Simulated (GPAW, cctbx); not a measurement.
# How far are the atoms of BiW3 from free atoms?

Question: by how much does bonding change the X-ray structure factors of BiW3, how firmly does DFT give the change, and what does a routine refinement make of it?

The start was made by putting kin elements into a known structure type; the compound need not exist, or be stable, in this form. All numbers below are calculated.

## 1. Relax the structure

The density hangs on the geometry, so cell and atoms are relaxed first, with the symmetry held. The cutoff is set higher than for the density because stress converges slowly with plane waves.

Settings: GPAW 26.7.0, PBE, 570 eV, 4×4×4 k-points, Fermi–Dirac width 0.1 eV, BFGS to 0.03 eV/Å.

```text
cell
1.0
     4.415000000    0.000000000    0.000000000
     0.000000000    4.415000000    0.000000000
     0.000000000    0.000000000    4.415000000
Bi W
1 3
Direct
0.000000000 0.000000000 0.000000000
0.500000000 0.000000000 0.500000000
0.500000000 0.500000000 0.000000000
0.000000000 0.500000000 0.500000000
```

```console
$ OMP_NUM_THREADS=1 mpirun -n 4 gpaw python run.py > gpaw.log
```

```text
BFGS:    0      -33.823701        3.271577
BFGS:    1      -34.246142        2.752470
BFGS:    2      -35.043311        0.683590
BFGS:    3      -35.082785        0.158060
BFGS:    4      -35.085037        0.006173
cell  4.1610 4.1610 4.1610  90.00 90.00 90.00
volume 72.044 A^3, largest force 0.000 eV/A, largest stress 0.05 GPa
```

The cell moved far, while the k-mesh and basis were chosen for the start, so the final shape may be somewhat biased.

After 4 steps the volume has changed by -16.3 % and the energy by -1.261 eV; the largest stress left is 0.05 GPa. It took 23 s on 4 cores of Arm Neoverse V2 (shared host), peak memory 0.79 GiB.

Relaxed structure: Pm-3m (no. 221), a = 4.1610 Å, b = 4.1610 Å, c = 4.1610 Å, α = 90.00°, β = 90.00°, γ = 90.00°.

| atom | mult. | x | y | z |
| --- | --- | --- | --- | --- |
| Bi1 | 1 | 0 | 0 | 0 |
| W1 | 3 | 1/2 | 0 | 1/2 |

## 2. The all-electron density

X-rays see the whole electron density, so the PAW density is rebuilt with its core regions. Subtracting spherical free atoms from the same code cancels the cores and leaves the deformation density Δρ, the part due to bonding.

Settings: PBE, 450 eV, 6×6×6 k-points, Fermi–Dirac width 0.1 eV; primitive cell of 4 atoms.

```console
$ OMP_NUM_THREADS=1 mpirun -n 4 gpaw python run.py > gpaw.log
```

```text
|iter:   1|       0s |  -35.483388 | +0.03 |       |
|iter:   2|       0s |  -35.379899 | -2.24 | -1.33 |
|iter:   3|       1s |  -34.989698 | -1.38 | -1.36 |
...
|iter:   8|       3s |  -34.863941c| -5.93 | -4.01c|
|iter:   9|       4s |  -34.863941c| -7.00 | -4.60c|
|iter:  10|       4s |  -34.863940c| -8.01c| -5.24c|
```

```text
grid (42, 42, 42)  electrons 305.000  moved by bonding 1.120 e
deformation density beyond 0.5 A of the nuclei: max 0.110, min -0.213 e/A^3
atom        x       y       z   Voronoi charge  moment
Bi1    0.0000  0.0000  0.0000      0.178       0.00
W 2    0.5000  0.0000  0.5000     -0.059       0.00
W 3    0.5000  0.5000  0.0000     -0.059       0.00
W 4    0.0000  0.5000  0.5000     -0.059       0.00
mean inner potential of superposed free atoms 33.448 V
total magnetic moment 0.000 muB
```

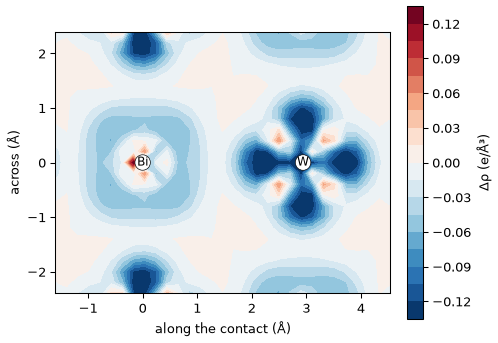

Deformation density in a plane through the shortest contact of the Bi atom at the origin; red gains electrons, blue loses them.

W gains most (-0.06 e) and Bi loses most (+0.18 e), as electronegativity suggests. Along the shortest contact from the Bi atom at the map's origin, Bi–W at 2.94 Å, Δρ is -0.01 e/Å³ at the midpoint: little piles up between the atoms. At the midpoints of other shortest contacts it is +0.06 (W–W, 2.94 Å) e/Å³. Point values carry grid noise of about 0.01 e/Å³. The run needed 10 iterations, 9.5 s.

## 3. From the density to structure factors

The Fourier components of Δρ, added to those of the free atoms, give the static X-ray structure factors; the Mott–Bethe relation turns them into the Fourier components V of the potential that fast electrons feel.

```text
static structure factors of the conventional cell: F in electrons, V (Mott-Bethe) in volts
   h  k  l      d  |F| table  |F| free   |F| DFT   change   |V| free  |V| DFT  change %
   0  1  0  4.1610     8.475     8.453     8.223   -0.229     0.603    0.856     41.9
   0  1  1  2.9423     8.023     8.026     8.024   -0.002     0.537    0.538      0.2
   1  1  1  2.4024   255.272   255.017   254.659   -0.359    18.353   18.484      0.7
   0  2  0  2.0805   245.911   245.565   245.064   -0.501    16.367   16.505      0.8
   0  2  1  1.8609     7.068     7.181     7.354    0.173     0.401    0.363     -9.5
   1  2  1  1.6987     6.880     6.995     7.033    0.038     0.368    0.361     -1.9
   0  2  2  1.4711   218.416   218.128   218.293    0.165    11.962   11.939     -0.2
   1  2  2  1.3870     6.531     6.591     6.422   -0.168     0.295    0.315      7.0
   0  3  0  1.3870     6.531     6.591     6.390   -0.201     0.295    0.319      8.3
   0  3  1  1.3158     6.452     6.489     6.454   -0.036     0.277    0.280      1.4
   1  3  1  1.2546   203.500   203.354   203.461    0.108    10.179   10.168     -0.1
   2  2  2  1.2012   199.232   199.115   199.263    0.148     9.720    9.706     -0.1
   0  3  2  1.1541     6.249     6.247     6.331    0.084     0.233    0.226     -3.1
   1  3  2  1.1121     6.189     6.182     6.286    0.104     0.222    0.214     -3.7
```

The largest X-ray change is -0.50 e on 020, 0.2 % of |F|. For electrons V goes as (Z − F)/g², so a change of F counts against Z − F, which is small at low angle and wherever the atoms' terms cancel: |V| of 010 moves by +41.9 % (0.60 to 0.86 V) against -2.7 % in |F|. The tabulated Hartree–Fock atoms differ from the free DFT atoms by up to 0.35 e, so the choice of reference atom matters too.

## 4. The functional ladder

The same geometry is run with other functionals, to see whether the bonding signal is larger than the spread between approximations. Free atoms are LDA for LDA and PBE otherwise; meta-GGAs and hybrids keep PBE cores. Any other changed setting is in the row's label.

```
 run  ΔF 020 (e)  ΔF 111 (e)  ΔF 010 (e)  q(W) (e)  moved (e)   time
 PBE      -0.501      -0.359      -0.229    -0.059      1.120  9.5 s
 LDA      -0.493      -0.337      -0.226    -0.058      1.057  9.2 s
SCAN      -0.527      -0.361      -0.221    -0.043      1.239   23 s
```

At the base's settings ΔF(020) spans -0.527 to -0.493 e, a spread of 7 % of the PBE value; over the three listed reflections the spread is at most 7 %, so sign and size hold across the functionals. Times are from shared hosts.

## 5. What a spherical-atom refinement makes of it

Routine crystallography fits spherical atoms. To see the bias, intensities are simulated from tabulated atoms plus the DFT change ΔF, so that bonding alone can misfit (3286 reflections of the full sphere, merged to the counts below, to 0.45 Å, 1.5 % proportional noise plus counting noise, assumed isotropic U as listed, Δρ smeared by the mean U) and refined with cctbx over different ranges.

```csv
range,data,R1,GooF,U Bi1 (true 0.0021),U W1 (true 0.0022),largest shift (Å),"Δρ max, min (e/Å³)"
all data,116,0.0030,0.99,0.0021,0.0022,0.0000,"0.42, -0.54"
"low resolution, d > 0.84",24,0.0028,1.02,0.0022,0.0023,0.0000,"0.16, -0.31"
"high order, d < 0.75",83,0.0030,1.00,0.0021,0.0022,0.0000,"0.36, -0.50"
"occupancies free, d > 0.7",39,0.0027,0.94,0.0021,0.0022,0.0000,"0.20, -0.34"
```

With all data GooF is 0.99, so at this noise the bonding hardly shows; the top residual peak, near noise level, lies 1.78 Å from W and 1.78 Å from W. No U is off by more than 3 s.u. at low resolution. Symmetry fixes every coordinate, so the shifts are zero by construction. With Bi1 held at 1 and the scale free, the other occupancies refine to W1 0.999(0.001), within three s.u. of full.

## 6. Answer

Bonding moves 1.12 e in the primitive cell of BiW3 and changes the structure factors of the conventional cell in the table above by at most 0.50 e (020, 0.2 %), and among reflections above 2 % of the strongest by up to 3.0 % (030). The shortest bond, Bi–W, has Δρ = -0.01 e/Å³ at its midpoint. At the base's settings ΔF(020) spans -0.527 to -0.493 e, a spread of 7 % of the PBE value; over the three listed reflections the spread is at most 7 %, so sign and size hold across the functionals. With all data GooF is 0.99, so at this noise the bonding hardly shows. Limits: static density, frozen cores, no spin–orbit coupling.

[Outputs are excerpts: Python notices, other lines and further rows are left out; steps that failed or that the build refused (PBEsol, TPSS) are not shown.]

[Logs are printed without paths, hosts, clocks, repeated set-up lines and the standing remarks that a program may print on its own settings, such as how far it seeks lower states.]
